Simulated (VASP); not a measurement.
# IrCl2: a set of VASP runs, part 2 of 3

Several runs on IrCl2, each with its own level, job or cell. The cell is generated by rule, not measured, and may not be a known phase.

VASP 6.6.1, plane waves and PAW; the level of theory is named at each step.

Still holding for the runs below: This run has no spin polarisation, although Ir can carry a moment. Its electron count is odd, so without a moment it is a metal by construction. The k-mesh is coarse for a metal.

So far, pressure (GPa): step 3 (second relaxation) 0.0255.

## (4) Reference run

Level of this step: PBE, no spin polarisation; plane waves and PAW (Ir, Cl); invented cell (VASP).

A single point gives energy, forces and stress at these settings.

Input file INCAR:

```
SYSTEM = IrCl2
PREC = Accurate
ENCUT = 400
EDIFF = 1E-06
NELM = 100
ISMEAR = -1
SIGMA = 0.05
LREAL = .FALSE.
ALGO = Normal
GGA = PE
NBANDS = 17
LORBIT = 11
LWAVE = .FALSE.
LCHARG = .FALSE.
ISIF = 2
```

Input file POSCAR:

```
IrCl2
1.0
    2.9132458750      0.0000000000      0.0000000000
    0.0000000000      2.9132458750      0.0000000000
    0.0000000000      0.0000000000      9.2815951727
Ir Cl
1 2
Direct
    0.5000000000      0.5000000000      0.0000000000
    0.5000000000      0.5000000000      0.2365403886
    0.5000000000      0.5000000000      0.7634596114
```

Input file KPOINTS:

```
Automatic mesh
0
Gamma
8 8 3
0 0 0
```

PAW data sets: Ir and Cl (PBE family, release 64).

On the command line:

```console
> mpirun -np 1 vasp_std
```

Log:

```text
[... set-up lines as in an earlier step ...]
 entering main loop
       N       E                     dE             d eps       ncg     rms          rms(c)
DAV:   1     0.158625481035E+03    0.15863E+03   -0.88015E+03  1020   0.945E+02
DAV:   2    -0.205478925367E+00   -0.15883E+03   -0.15290E+03  1239   0.259E+02
DAV:   3    -0.129870972591E+02   -0.12782E+02   -0.12476E+02  1256   0.755E+01
DAV:   4    -0.132105459978E+02   -0.22345E+00   -0.22289E+00  1394   0.116E+01
DAV:   5    -0.132158782918E+02   -0.53323E-02   -0.53312E-02  1365   0.167E+00    0.155E+01
DAV:   6    -0.128588732475E+02    0.35701E+00   -0.76150E+00  1477   0.298E+01    0.121E+01
DAV:   7    -0.121957475116E+02    0.66313E+00   -0.70112E+00  1351   0.238E+01    0.555E+00
DAV:   8    -0.120292403782E+02    0.16651E+00   -0.29966E-01  1388   0.716E+00    0.129E+00
DAV:   9    -0.120233865889E+02    0.58538E-02   -0.43039E-02  1506   0.164E+00    0.386E-01
DAV:  10    -0.120217636261E+02    0.16230E-02   -0.56641E-03  1369   0.692E-01    0.197E-01
DAV:  11    -0.120216369980E+02    0.12663E-03   -0.25034E-04  1257   0.128E-01    0.910E-02
DAV:  12    -0.120215780385E+02    0.58960E-04   -0.92002E-05  1143   0.655E-02    0.245E-02
DAV:  13    -0.120215740710E+02    0.39675E-05   -0.46645E-06  1358   0.186E-02    0.827E-03
DAV:  14    -0.120215673543E+02    0.67167E-05   -0.49947E-06  1130   0.151E-02    0.536E-03
DAV:  15    -0.120215668493E+02    0.50497E-06   -0.77266E-07  1039   0.589E-03
   1 F= -.12021567E+02 E0= -.12013766E+02  d E =-.156021E-01
```

The job ended after 21 s (1 MPI rank of Intel Xeon Platinum 8259CL at 2.50GHz (Skylake/Cascade Lake), shared host; peak memory 0.17 GiB).

Parts of OUTCAR (step 4):

```text
  LATTYP: Found a simple tetragonal cell.
 ALAT       =     2.9132458750
 C/A-ratio  =     3.1859978769

The static configuration has the point symmetry D_4h.

 Found     30 irreducible k-points:

   k-points           NKPTS =     30   k-points in BZ     NKDIM =     30   number of bands    NBANDS=     17

   dimension x,y,z NGX =    20 NGY =   20 NGZ =   64
   dimension x,y,z NGXF=    40 NGYF=   40 NGZF=  128

   ENCUT  =  400.0 eV  29.40 Ry    5.42 a.u.   4.75  4.75 15.14*2*pi/ulx,y,z

   NELECT =      23.0000    total number of electrons

 E-fermi :   1.6567

 k-point     1 :       0.0000    0.0000    0.0000
  band No.  band energies     occupation
    ...
      6      -2.0135      2.00000
      7      -0.7253      2.00000
      8      -0.7253      2.00000
      9       0.8809      2.00000
     10       0.8809      2.00000
     11       1.9909      0.00250
     12       2.5358      0.00000
     13       2.5358      0.00000
     14       4.9606      0.00000
     15       8.7580      0.00000
    ...

 k-point     2 :       0.1250    0.0000    0.0000
  band No.  band energies     occupation
    ...
      6      -1.8188      2.00000
      7      -1.3249      2.00000
      8      -0.6737      2.00000
      9       0.1783      2.00000
     10       0.9454      2.00000
     11       1.7722      0.18084
     12       2.0496      0.00077
     13       2.5795      0.00000
     14       5.1145      0.00000
     15       8.8563      0.00000
    ...

  Total       -0.5565755     -0.5565755      1.1130463      0.0000000     -0.0000000      0.0000000
  in kB      -11.3202963    -11.3202963     22.6384623      0.0000000     -0.0000000      0.0000000
  external PRESSURE =      -0.0007101 kB  Pullay stress =       0.0000000 kB

  energy-cutoff  :      400.00
  volume of cell :       78.77
      direct lattice vectors                 reciprocal lattice vectors
     2.913245875  0.000000000  0.000000000     0.343259733  0.000000000  0.000000000
     0.000000000  2.913245875  0.000000000     0.000000000  0.343259733  0.000000000
     0.000000000  0.000000000  9.281595173     0.000000000  0.000000000  0.107740101

 POSITION                                       TOTAL-FORCE (eV/Angst)
 -----------------------------------------------------------------------------------
      1.45662      1.45662      0.00000         0.000000      0.000000      0.000000
      1.45662      1.45662      2.19547         0.000000      0.000000      0.266664
      1.45662      1.45662      7.08612         0.000000      0.000000     -0.266664
 -----------------------------------------------------------------------------------
    total drift:                                0.000000      0.000000     -0.000000

  FREE ENERGIE OF THE ION-ELECTRON SYSTEM (eV)
  ---------------------------------------------------
  free  energy   TOTEN  =       -12.0215668493 eV

  energy  without entropy=      -12.0059647964  energy(sigma->0) =      -12.01376582

 total charge
# of ion       s       p       d       tot
------------------------------------------
    1        0.616   0.493   6.918   8.027
    2        1.620   3.439   0.000   5.059
    3        1.620   3.439   0.000   5.059
--------------------------------------------------
tot          3.856   7.371   6.918  18.145

[... 1 part as in an earlier step ...]

[... 7 further parts left out ...]
```

This step gave:

```yaml
scf_cycles: 15
irreducible_k_points: 30
free_energy_toten: -12.02 eV
energy_at_zero_smearing: -12.01 eV
fermi_energy: 1.657 eV
pressure: -7.10e-5 GPa
```

Force by atom:

| atom | x (eV/Å) | y (eV/Å) | z (eV/Å) | size |
| --- | --- | --- | --- | --- |
| Ir1 | 0.000 | 0.000 | 0.000 | 0.000 |
| Cl2 | 0.000 | 0.000 | 0.267 | 0.267 |
| Cl3 | 0.000 | 0.000 | -0.267 | 0.267 |

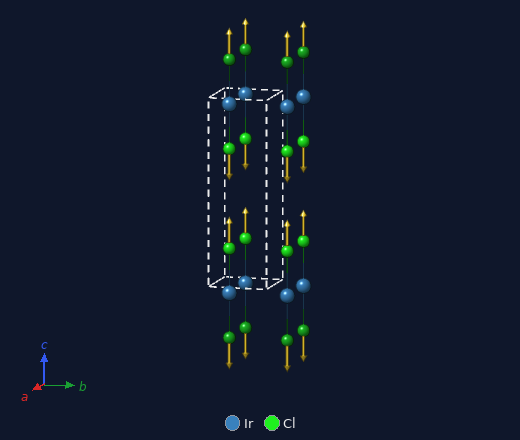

Force as arrows, the longest 0.267 eV/Å. 2×2×1 cells are drawn. Some periodic images of atoms are drawn too.

The pressure is 0.00 GPa and the largest force 0.267 eV/Å, so the cell is not at a minimum at these settings.

## (5) Full relaxation (PBEsol, cell expanded, through ASE)

This step: PBEsol, no spin polarisation; plane waves and PAW (Ir, Cl); invented cell (VASP 6.6.1).

Properties are meant for the cell that this level of theory prefers, so cell and atoms are relaxed first (ISIF = 3) until forces and stress are small; EDIFFG sets the threshold. PBEsol restores the gradient expansion of exchange and is tuned for the cells of solids.

Input file run.py:

```python
import numpy as np
from ase.calculators.vasp import Vasp
from ase import Atoms

atoms = Atoms(['Ir', 'Cl', 'Cl'],
              cell=[[2.98894822, 0.0, 0.0], [0.0, 2.98894822, 0.0], [0.0, 0.0, 9.5227827]],
              scaled_positions=[[0.5, 0.5, 0.0], [0.5, 0.5, 0.23654039], [0.5, 0.5, 0.76345961]],
              pbc=True)

calc = Vasp(
    xc='pbesol',
    pp='PBE',
    prec='Accurate',
    encut=400,
    ediff=1e-06,
    nelm=100,
    ismear=0,
    sigma=0.1,
    lreal=False,
    algo='Normal',
    nbands=17,
    lorbit=11,
    lwave=False,
    lcharg=False,
    ibrion=2,
    nsw=60,
    isif=3,
    ediffg=-0.01,
    pp_version='64',
    setups={'Ir': '', 'Cl': ''},
    kpts=(8, 8, 3),
    gamma=True,
    txt='vasp.out',
)
atoms.calc = calc

print("energy (eV):", round(atoms.get_potential_energy(), 6))
print("Fermi level (eV):", round(calc.get_fermi_level(), 4))
print("forces (eV/A):")
print(np.round(atoms.get_forces(), 4))
print("stress (GPa, Voigt, tension positive):", np.round(atoms.get_stress() * 160.21766, 3))
print("cell (A, degrees):", np.round(atoms.cell.cellpar(), 4))
print("volume (A^3):", round(atoms.get_volume(), 4))
print("positions:")
print(np.round(atoms.get_scaled_positions(), 5))
```

On the command line:

```console
> export ASE_VASP_COMMAND="mpirun -np 1 vasp_std"
> python run.py
```

Log:

```text
energy (eV): -13.336648
Fermi level (eV): 3.6262
forces (eV/A):
[[ 0.      0.      0.    ]
 [ 0.      0.     -0.0063]
 [ 0.     -0.      0.0063]]
stress (GPa, Voigt, tension positive): [ 0.062  0.062  0.062  0.    -0.    -0.   ]
cell (A, degrees): [ 2.8092  2.8092  8.0502 90.     90.     90.    ]
volume (A^3): 63.53
positions:
[[0.5     0.5     0.     ]
 [0.5     0.5     0.27272]
 [0.5     0.5     0.72728]]
```

The job ended after 7.5 min (1 MPI rank; peak memory 0.18 GiB).

The INCAR that ASE wrote:

```
ENCUT = 400.000000
SIGMA = 0.100000
EDIFF = 1.00e-06
EDIFFG = -1.00e-02
ALGO = Normal
GGA = PS
PREC = Accurate
IBRION = 2
ISIF = 3
ISMEAR = 0
LORBIT = 11
NBANDS = 17
NELM = 100
NSW = 60
LCHARG = .FALSE.
LWAVE = .FALSE.
LREAL = .FALSE.
```

ASE turned this into the KPOINTS:

```
KPOINTS created by Atomic Simulation Environment
0
Gamma
8 8 3
0 0 0
```

vasp.out:

```text
[banner, memory and clock lines left out]
running    1 mpi-ranks, on    1 nodes
 distrk:  each k-point on    1 cores,    1 groups
 distr:  one band on    1 cores,    1 groups

 POSCAR found type information on POSCAR IrCl
 POSCAR found :  2 types and       3 ions
|                                                                             |
|               ----> ADVICE to this user running VASP <----                  |
|                                                                             |
|     You enforced a specific xc type in the INCAR file but a different       |
|     [... a line on the potential file left out ...]
|     I HOPE YOU KNOW WHAT YOU ARE DOING!                                     |
|                                                                             |

 LDA part: xc-table for (Slater+PW92), standard interpolation
 POSCAR, INCAR and KPOINTS ok, starting setup
 FFT: planning ... GRIDC
 FFT: planning ... GRID_SOFT
 FFT: planning ... GRID
 WAVECAR not read
 entering main loop
       N       E                     dE             d eps       ncg     rms          rms(c)
DAV:   1     0.156994671162E+03    0.15699E+03   -0.85613E+03  1020   0.925E+02
DAV:   2    -0.955478253688E+00   -0.15795E+03   -0.15224E+03  1232   0.255E+02
DAV:   3    -0.140856332831E+02   -0.13130E+02   -0.12895E+02  1185   0.747E+01
DAV:   4    -0.143341757603E+02   -0.24854E+00   -0.24764E+00  1404   0.126E+01
DAV:   5    -0.143400150952E+02   -0.58393E-02   -0.58374E-02  1316   0.178E+00    0.135E+01
DAV:   6    -0.141287488922E+02    0.21127E+00   -0.91720E+00  1421   0.309E+01    0.125E+01
DAV:   7    -0.131598888395E+02    0.96886E+00   -0.82284E+00  1342   0.233E+01    0.479E+00
DAV:   8    -0.130433720946E+02    0.11652E+00   -0.28245E-01  1377   0.644E+00    0.145E+00
DAV:   9    -0.130400655978E+02    0.33065E-02   -0.29636E-02  1343   0.127E+00    0.363E-01
DAV:  10    -0.130378288866E+02    0.22367E-02   -0.66060E-03  1340   0.890E-01    0.127E-01
DAV:  11    -0.130377949528E+02    0.33934E-04   -0.34823E-04  1194   0.126E-01    0.781E-02
DAV:  12    -0.130377691866E+02    0.25766E-04   -0.47616E-05  1094   0.518E-02    0.141E-02
DAV:  13    -0.130377646737E+02    0.45129E-05   -0.80370E-06  1182   0.271E-02    0.107E-02
DAV:  14    -0.130377604114E+02    0.42623E-05   -0.12788E-05  1074   0.220E-02    0.479E-03
DAV:  15    -0.130377600332E+02    0.37827E-06   -0.68902E-07  1052   0.944E-03
   1 F= -.13037760E+02 E0= -.13033123E+02  d E =-.130378E+02
 curvature:   0.00 expect dE= 0.000E+00 dE for cont linesearch  0.000E+00
 trial: gam= 0.00000 g(F)=  0.129E+00 g(S)=  0.786E+00 ort = 0.000E+00 (trialstep = 0.100E+01)
 search vector abs. value=  0.915E+00
 bond charge predicted
       N       E                     dE             d eps       ncg     rms          rms(c)
DAV:   1    -0.172622175484E+02   -0.42245E+01   -0.15082E+02  1303   0.121E+02    0.259E+01
DAV:   2    -0.132515688381E+02    0.40106E+01   -0.12183E+01  1314   0.321E+01    0.637E+00
DAV:   3    -0.127007982004E+02    0.55077E+00   -0.21603E+00  1440   0.149E+01    0.457E+00
DAV:   4    -0.124449092836E+02    0.25589E+00   -0.77388E-01  1300   0.961E+00    0.234E+00
DAV:   5    -0.124299739952E+02    0.14935E-01   -0.58403E-02  1436   0.219E+00    0.132E+00
DAV:   6    -0.124312982615E+02   -0.13243E-02   -0.32857E-02  1101   0.194E+00    0.458E-01
DAV:   7    -0.124301169074E+02    0.11814E-02   -0.48737E-03  1118   0.782E-01    0.259E-01
DAV:   8    -0.124298009272E+02    0.31598E-03   -0.93452E-04  1127   0.219E-01    0.115E-01
DAV:   9    -0.124294526352E+02    0.34829E-03   -0.17163E-04  1237   0.119E-01    0.486E-02
DAV:  10    -0.124293999361E+02    0.52699E-04   -0.76052E-05  1421   0.841E-02    0.241E-02
DAV:  11    -0.124294003404E+02   -0.40423E-06   -0.11219E-05  1132   0.295E-02    0.136E-02
DAV:  12    -0.124293994174E+02    0.92296E-06   -0.60344E-06  1100   0.178E-02
   2 F= -.12429399E+02 E0= -.12418697E+02  d E =0.608361E+00
[... from here on, the cycles between the ionic steps are left out ...]
   3 F= -.13215964E+02 E0= -.13209619E+02  d E =-.178204E+00
   4 F= -.13216507E+02 E0= -.13210066E+02  d E =-.178747E+00
   5 F= -.13333429E+02 E0= -.13326744E+02  d E =-.116921E+00
   6 F= -.13333700E+02 E0= -.13327193E+02  d E =-.117192E+00
   7 F= -.13333235E+02 E0= -.13326690E+02  d E =0.465035E-03
   8 F= -.13333806E+02 E0= -.13327292E+02  d E =-.105585E-03
   9 F= -.13333818E+02 E0= -.13327301E+02  d E =-.120884E-04
  10 F= -.13333853E+02 E0= -.13327345E+02  d E =-.474278E-04
  11 F= -.13333921E+02 E0= -.13327430E+02  d E =-.115816E-03
  12 F= -.13334048E+02 E0= -.13327587E+02  d E =-.242667E-03
  13 F= -.13334268E+02 E0= -.13327876E+02  d E =-.462779E-03
  14 F= -.13334507E+02 E0= -.13328255E+02  d E =-.701768E-03
  15 F= -.13334242E+02 E0= -.13328280E+02  d E =-.436588E-03
  16 F= -.13334473E+02 E0= -.13328372E+02  d E =-.667056E-03
  17 F= -.13334475E+02 E0= -.13328369E+02  d E =-.244926E-05
  18 F= -.13334481E+02 E0= -.13328386E+02  d E =-.884145E-05
  19 F= -.13334495E+02 E0= -.13328398E+02  d E =-.221789E-04
  20 F= -.13334521E+02 E0= -.13328425E+02  d E =-.487174E-04
  21 F= -.13334573E+02 E0= -.13328479E+02  d E =-.100341E-03
  22 F= -.13334673E+02 E0= -.13328582E+02  d E =-.200494E-03
  23 F= -.13334861E+02 E0= -.13328777E+02  d E =-.388383E-03
  24 F= -.13335194E+02 E0= -.13329111E+02  d E =-.721145E-03
  25 F= -.13335714E+02 E0= -.13329655E+02  d E =-.124180E-02
  26 F= -.13336623E+02 E0= -.13330671E+02  d E =-.215073E-02
  27 F= -.13337311E+02 E0= -.13331338E+02  d E =-.687581E-03
  28 F= -.13339380E+02 E0= -.13333375E+02  d E =-.275714E-02
  29 F= -.13341635E+02 E0= -.13335721E+02  d E =-.501145E-02
  30 F= -.13341319E+02 E0= -.13335442E+02  d E =-.469608E-02
  31 F= -.13341561E+02 E0= -.13335663E+02  d E =-.493778E-02
  32 F= -.13342061E+02 E0= -.13336024E+02  d E =-.500326E-03
  33 F= -.13342071E+02 E0= -.13336048E+02  d E =-.509655E-03
  34 F= -.13342325E+02 E0= -.13336257E+02  d E =-.254227E-03
  35 F= -.13342820E+02 E0= -.13336607E+02  d E =-.749698E-03
  36 F= -.13342771E+02 E0= -.13336297E+02  d E =-.700521E-03
  37 F= -.13342957E+02 E0= -.13336621E+02  d E =-.886137E-03
  38 F= -.13342957E+02 E0= -.13336631E+02  d E =-.886266E-03
  39 F= -.13342920E+02 E0= -.13336655E+02  d E =-.849422E-03
 curvature: ****** expect dE=-0.712E-02 dE for cont linesearch -0.282E-03
 ZBRENT: interpolating
 opt :   1.3298  next Energy=   -13.342965 (dE=-0.894E-03)
 bond charge predicted
       N       E                     dE             d eps       ncg     rms          rms(c)
DAV:   1    -0.133433053989E+02   -0.38598E-03   -0.49600E-02  1020   0.141E+00    0.163E-01
DAV:   2    -0.133437499519E+02   -0.44455E-03   -0.40522E-03  1476   0.645E-01    0.204E-01
DAV:   3    -0.133430476978E+02    0.70225E-03   -0.11933E-03  1360   0.449E-01    0.484E-02
DAV:   4    -0.133429622051E+02    0.85493E-04   -0.21375E-04  1152   0.110E-01    0.336E-02
DAV:   5    -0.133429545383E+02    0.76668E-05   -0.18346E-05  1329   0.316E-02    0.162E-02
DAV:   6    -0.133429500230E+02    0.45154E-05   -0.74824E-06  1188   0.191E-02    0.372E-03
DAV:   7    -0.133429499341E+02    0.88889E-07   -0.92017E-07   800   0.884E-03
  40 F= -.13342950E+02 E0= -.13336648E+02  d E =-.879164E-03
 curvature:  -3.42 expect dE=-0.113E-03 dE for cont linesearch -0.154E-05
 trial: gam=-0.03766 g(F)=  0.385E-05 g(S)=  0.293E-04 ort = 0.957E-04 (trialstep = 0.442E+00)
 search vector abs. value=  0.548E-04
 reached required accuracy - stopping structural energy minimisation
```

Parts of OUTCAR (step 5):

```text
   ENCUT  =  400.0 eV  29.40 Ry    5.42 a.u.   4.87  4.87 15.53*2*pi/ulx,y,z

   NELECT =      23.0000    total number of electrons

 E-fermi :   3.6262

 k-point     1 :       0.0000    0.0000    0.0000
  band No.  band energies     occupation
    ...
      6      -0.6541      2.00000
      7       1.3034      2.00000
      8       1.3034      2.00000
      9       2.9450      2.00000
     10       2.9450      2.00000
     11       4.1354      0.00000
     12       4.5571      0.00000
     13       4.5571      0.00000
     14       6.4170      0.00000
     15      10.8564      0.00000
    ...

  Total       -0.0246267     -0.0246267     -0.0246399      0.0000000      0.0000000      0.0000000
  in kB       -0.6210667     -0.6210667     -0.6213990      0.0000000      0.0000000      0.0000000
  external PRESSURE =      -0.6211775 kB  Pullay stress =       0.0000000 kB

 POSITION                                       TOTAL-FORCE (eV/Angst)
 -----------------------------------------------------------------------------------
      1.40461      1.40461     -0.00000         0.000000      0.000000      0.000000
      1.40461      1.40461      2.19544         0.000000      0.000000     -0.006321
      1.40461      1.40461      5.85479         0.000000     -0.000000      0.006321
 -----------------------------------------------------------------------------------
    total drift:                                0.000000      0.000000     -0.000000

  FREE ENERGIE OF THE ION-ELECTRON SYSTEM (eV)
  ---------------------------------------------------
  free  energy   TOTEN  =       -13.3429499341 eV

  energy  without entropy=      -13.3303465056  energy(sigma->0) =      -13.33664822

[... 4 parts as in an earlier step ...]

[... 13 further parts left out ...]
```

The bonds form layers, held to each other by dispersion, which PBEsol lacks, so the spacing between them is unreliable. The PAW data sets were made with PBE, which is usual practice but a small mismatch for other functionals. After so large a change of volume the plane waves of the start cell no longer fit, so the final stress carries a basis-set error.

(Continued in part 3 of 3.)

[Lines on the potential files, build, host, timing and source positions are cut from VASP's logs without a mark.]

[Logs are printed without paths, hosts, clocks, repeated set-up lines and the standing remarks that a program may print on its own settings, such as how far it seeks lower states.]

[Hosts, paths, dates, database ids (printed as entryN), source tags and the programs' standing remarks are cut or masked in the printed files.]

[A measured line is paired with the nearest computed mode of its activity, which favours agreement.]

[In band tables of VASP the shares of atoms and orbitals are scaled to a sum of 1 inside the atoms' spheres.]
